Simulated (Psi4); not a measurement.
**M05/DZ (density fitting, Cartesian functions) run of C2H2BF (SMILES C#CBF)**

What is the energy change on altering one bond length of C2H2BF at M05/DZ (density fitting, Cartesian functions)? 

The results are computed with Psi4 1.11.

2 further runs of the same task are left out: 2 set aside as unsound or not needed.

### 1 The system as given

C2H2BF: 6 atoms, total charge 0, spin state singlet. As SMILES, `C#CBF`. Geometry: relaxed at PBE0-D4/def2-TZVP.

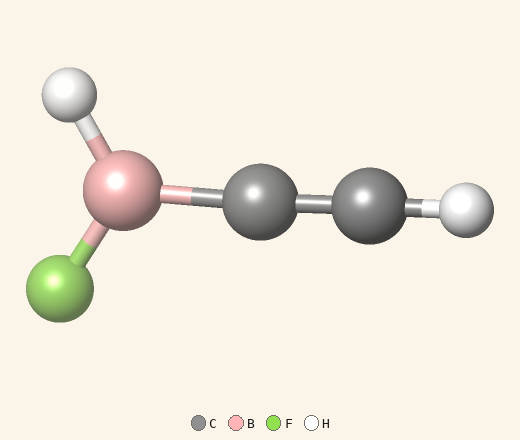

The structure, seen from a chosen angle (carbon grey, boron pink, fluorine green, hydrogen white).

### 2 Energy and gradient at M05/DZ (density fitting, Cartesian functions)

input.json reads:

```json
{
 "schema_name": "qcschema_input",
 "schema_version": 1,
 "molecule": {
  "schema_name": "qcschema_molecule",
  "schema_version": 2,
  "symbols": ["C", "C", "B", "F", "H", "H"],
  "geometry": [-0.03987322, 1.8678053, -2.37822033, 0.00170075, 0.42027509, -0.61831839, 0.04913288, -1.2937065, 1.68525776, 0.12264323, -3.76886978, 1.37761034, -0.07634494, 3.13411078, -3.94499226, 0.0221098, -0.48055735, 3.7915465],
  "molecular_charge": 0,
  "molecular_multiplicity": 1,
  "fix_symmetry": "c1",
  "fix_com": true,
  "fix_orientation": true
 },
 "driver": "gradient",
 "model": {
  "method": "m05",
  "basis": "DZ"
 },
 "keywords": {}
}
```

Command:

```bash
$ psi4 --qcschema input.json -n 1 --memory 1600MB
```

stdout:

```text
[...]
  Running in c1 symmetry.
[...]
  Nuclear repulsion =   82.590252347752326
[...]
  Multiplicity = 1
[...]
  Nalpha       = 14
  Nbeta        = 14
[...]
    Number of basis functions: 44
[...]
   @DF-RKS iter   1:  -201.81062132371238   -6.49269e-01   1.16644e-02 ADIIS/DIIS
[...]
   @DF-RKS iter  12:  -201.96103048613446   -5.40012e-13   1.21691e-09 DIIS
[...]
    Orbital Energies [Eh]
    ---------------------
    Doubly Occupied:
       1A    -24.757488     2A    -10.259221     3A    -10.234803
       4A     -6.882465     5A     -1.269297     6A     -0.789150
       7A     -0.614511     8A     -0.562240     9A     -0.507676
      10A     -0.491957    11A     -0.481572    12A     -0.369529
      13A     -0.333977    14A     -0.321618
[...]
  @DF-RKS Final Energy:  -201.96103048613446
   => Energetics <=
    Nuclear Repulsion Energy =             82.5902523477523260
    One-Electron Energy =                -439.0544674759182726
    Two-Electron Energy =                 173.4850265336268080
    DFT Exchange-Correlation Energy =     -18.9818418915953195
    Empirical Dispersion Energy =           0.0000000000000000
    VV10 Nonlocal Energy =                  0.0000000000000000
    Total Energy =                       -201.9610304861344616
[...]
 Multipole Moments:
 ------------------------------------------------------------------------------------
     Multipole            Electronic (a.u.)      Nuclear  (a.u.)        Total (a.u.)
 ------------------------------------------------------------------------------------
 L = 1.  Multiply by 2.5417464519 to convert [e a0] to [Debye]
 Dipole X            :         -1.0877846            1.0661835           -0.0216011
 Dipole Y            :         24.7368606          -24.0063248            0.7305358
 Dipole Z            :         -2.9303265            2.6921038           -0.2382227
 Magnitude           :                                                    0.7686997
[...]
  -Total Gradient:
     Atom            X                  Y                   Z
    ------   -----------------  -----------------  -----------------
       1        0.000839815609    -0.029393160640     0.035505705061
       2       -0.000710885864     0.025508260068    -0.034316473957
       3        0.001226044806    -0.041578985045    -0.007552820499
       4       -0.001383533620     0.046688479797     0.003429467843
       5        0.000012780603    -0.000742114694     0.001444142247
       6       -0.000011814125     0.000315463802     0.001779573846
[...]
```

The result, in JSON:

```text
{
 "driver": "gradient",
 "model": {
  "method": "m05",
  "basis": "DZ"
 },
 "success": true,
 "return_result": [0.0008398156087316214, -0.029393160639731714, 0.03550570506147552, -0.0007108858635431316, 0.0255082600680982, -0.034316473957050425, 0.0012260448063456863, -0.041578985044853155, -0.0075528204988304926, -0.0013835336198532557, 0.04668847979703014, 0.003429467843269425, 1.2780603364881925e-05, -0.0007421146943597107, 0.0014441422466420217, -1.1814124678426836e-05, 0.0003154638023080761, 0.0017795738463116106],
 "properties": {
  "calcinfo_nbasis": 44,
  "calcinfo_nmo": 44,
  "calcinfo_nalpha": 14,
  "calcinfo_nbeta": 14,
  "calcinfo_natom": 6,
  "nuclear_repulsion_energy": 82.59025234775233,
  "return_energy": -201.96103048613446,
  "return_gradient": [0.0008398156087316214, -0.029393160639731714, 0.03550570506147552, -0.0007108858635431316, 0.0255082600680982, -0.034316473957050425, 0.0012260448063456863, -0.041578985044853155, -0.0075528204988304926, -0.0013835336198532557, 0.04668847979703014, 0.003429467843269425, 1.2780603364881925e-05, -0.0007421146943597107, 0.0014441422466420217, -1.1814124678426836e-05, 0.0003154638023080761, 0.0017795738463116106],
  "scf_one_electron_energy": -439.0544674759183,
  "scf_two_electron_energy": 173.4850265336268,
  "scf_xc_energy": -18.98184189159532,
  "scf_dipole_moment": [-0.021601072669998445, 0.7305358481193664, -0.23822271515838],
  "scf_total_energy": -201.96103048613446,
  "scf_total_gradient": [0.0008398156087316214, -0.029393160639731714, 0.03550570506147552, -0.0007108858635431316, 0.0255082600680982, -0.034316473957050425, 0.0012260448063456863, -0.041578985044853155, -0.0075528204988304926, -0.0013835336198532557, 0.04668847979703014, 0.003429467843269425, 1.2780603364881925e-05, -0.0007421146943597107, 0.0014441422466420217, -1.1814124678426836e-05, 0.0003154638023080761, 0.0017795738463116106],
  "scf_iterations": 12
 }
}
```

It took 6.3 s on 1 thread of AMD EPYC 9B45 (Zen 5), shared host; peak memory 0.57 GiB.

### 3 The distorted shape, same level

run.py reads:

```python
import psi4

psi4.set_memory('1600 MB')
psi4.set_num_threads(1)
psi4.set_output_file('c2h2bf.out', False)

m = psi4.geometry("""
0 1
C     -0.019171     0.921413    -1.175618
C      0.002829     0.155413    -0.244318
B      0.027929    -0.751587     0.974682
F      0.066829    -2.061387     0.811882
H     -0.040400     1.658500    -2.087600
H      0.013629    -0.321287     2.089282
units angstrom
symmetry c1
no_reorient
no_com
""")

options = {'reference': 'rks'}
psi4.set_options(options)

e, wfn = psi4.gradient("m05/DZ", molecule=m, return_wfn=True)
print('gradient / Eh bohr^-1')
print(e.np.round(6))
print(f'energy = {wfn.energy():.10f} Eh')
for k, v in sorted(psi4.core.scalar_variables().items()):
    print(f'{k:45s} {v:18.10f}')
```

Command:

```bash
$ python run.py
```

c2h2bf.out:

```text
[...]
  Running in c1 symmetry.
[...]
  Nuclear repulsion =   82.212605574304334
[...]
  Multiplicity = 1
[...]
  Nalpha       = 14
  Nbeta        = 14
[...]
    Number of basis functions: 44
[...]
   @DF-RKS iter   1:  -201.78932356250118   -6.57430e-01   1.21499e-02 ADIIS/DIIS
[...]
   @DF-RKS iter  12:  -201.95429764433536   -2.84217e-13   1.38330e-09 DIIS
[...]
    Orbital Energies [Eh]
    ---------------------
    Doubly Occupied:
       1A    -24.757019     2A    -10.267559     3A    -10.234044
       4A     -6.882093     5A     -1.268830     6A     -0.787348
       7A     -0.608043     8A     -0.549246     9A     -0.501333
      10A     -0.489566    11A     -0.481115    12A     -0.368898
      13A     -0.333436    14A     -0.320971
[...]
  @DF-RKS Final Energy:  -201.95429764433536
   => Energetics <=
    Nuclear Repulsion Energy =             82.2126055743043338
    One-Electron Energy =                -438.3566104221214346
    Two-Electron Energy =                 173.1456727797801420
    DFT Exchange-Correlation Energy =     -18.9559655762984036
    Empirical Dispersion Energy =           0.0000000000000000
    VV10 Nonlocal Energy =                  0.0000000000000000
    Total Energy =                       -201.9542976443353552
[...]
 Multipole Moments:
 ------------------------------------------------------------------------------------
     Multipole            Electronic (a.u.)      Nuclear  (a.u.)        Total (a.u.)
 ------------------------------------------------------------------------------------
 L = 1.  Multiply by 2.5417464519 to convert [e a0] to [Debye]
 Dipole X            :         -1.1869222            1.1646061           -0.0223161
 Dipole Y            :         28.1794977          -27.4241761            0.7553216
 Dipole Z            :         -7.1897220            6.9209594           -0.2687626
 Magnitude           :                                                    0.8020237
[...]
  -Total Gradient:
     Atom            X                  Y                   Z
    ------   -----------------  -----------------  -----------------
       1        0.002038489769    -0.071035571236     0.087050802917
       2       -0.000764102427     0.027351996155    -0.036505519665
       3        0.001230394981    -0.041723367713    -0.007436833528
       4       -0.001384329661     0.046714033909     0.003428703098
       5       -0.001136146404     0.039187040613    -0.047986439577
       6       -0.000011947101     0.000319341968     0.001770348331
[...]
```

On the terminal:

```text
gradient / Eh bohr^-1
[[ 2.0380e-03 -7.1036e-02  8.7051e-02]
 [-7.6400e-04  2.7352e-02 -3.6506e-02]
 [ 1.2300e-03 -4.1723e-02 -7.4370e-03]
 [-1.3840e-03  4.6714e-02  3.4290e-03]
 [-1.1360e-03  3.9187e-02 -4.7986e-02]
 [-1.2000e-05  3.1900e-04  1.7700e-03]]
energy = -201.9542976443 Eh
CURRENT ENERGY                                   -201.9542976443
CURRENT REFERENCE ENERGY                         -201.9542976443
DD SOLVATION ENERGY                                 0.0000000000
DFT FUNCTIONAL TOTAL ENERGY                      -201.9542976443
DFT TOTAL ENERGY                                 -201.9542976443
DFT VV10 ENERGY                                     0.0000000000
DFT XC ENERGY                                     -18.9559655763
GRID ELECTRONS ALPHA                               14.0000046984
GRID ELECTRONS BETA                                14.0000046984
GRID ELECTRONS TOTAL                               28.0000093969
NUCLEAR REPULSION ENERGY                           82.2126055743
ONE-ELECTRON ENERGY                              -438.3566104221
PCM POLARIZATION ENERGY                             0.0000000000
PE ENERGY                                           0.0000000000
SCF ITERATION ENERGY                             -201.9542976443
SCF ITERATIONS                                     12.0000000000
SCF TOTAL ENERGY                                 -201.9542976443
TWO-ELECTRON ENERGY                               173.1456727798
XC GRID RADIAL POINTS                              75.0000000000
XC GRID SPHERICAL POINTS                          302.0000000000
XC GRID TOTAL POINTS                           131026.0000000000
```

Run time: 6.3 s. Hardware: 1 thread of AMD EPYC 9B45 (Zen 5), shared host; peak memory 0.57 GiB.

### 4 Summary of results

At M05/DZ (density fitting, Cartesian functions):

| quantity | value |
| --- | --- |
| first shape: total energy | -201.96103 Eh |
| first shape: dipole moment | 1.95 D |
| first shape: HOMO energy | -8.75 eV |
| first shape: LUMO energy | -1.69 eV |
| first shape: HOMO–LUMO gap | 7.06 eV |
| first shape: largest force on an atom | 2.408 eV/Å |
| distorted shape: total energy | -201.95430 Eh |
| distorted shape: dipole moment | 2.04 D |
| distorted shape: HOMO energy | -8.73 eV |
| distorted shape: LUMO energy | -1.67 eV |
| distorted shape: HOMO–LUMO gap | 7.07 eV |
| distorted shape: largest force on an atom | 5.779 eV/Å |
| energy change with the C1–H5 bond stretched from 1.066 to 1.173 Å | 0.183 eV |

In words: With the C1–H5 bond stretched from 1.066 to 1.173 Å the energy rises by 0.18 eV (17.7 kJ/mol). The first shape isn't relaxed at this level, so the change isn't measured from a minimum. The largest force (first shape) is 2.41 eV/Å: the shape isn't a stationary point for this species at this level.
